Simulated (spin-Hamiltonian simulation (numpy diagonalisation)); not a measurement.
# EPR of V³⁺ as the crystal turns

Each point is a computed resonance of V³⁺ at 94 GHz for one direction of the field in the zx plane; larger points absorb more strongly. Spin S = 1; g = 1.9174; D = −171000 MHz; E = −17100 MHz. Nuclei are left out.

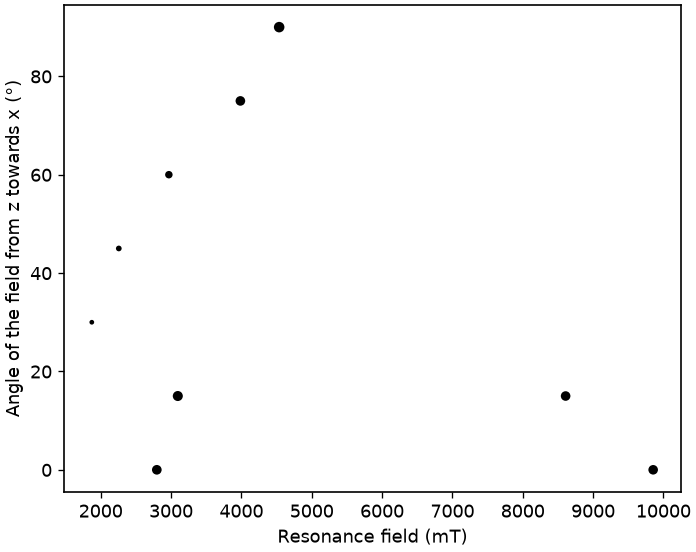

A spin of 1 has two allowed transitions in a strong field. With the field along z the lines run from 2797.6 to 9854.0 mT.
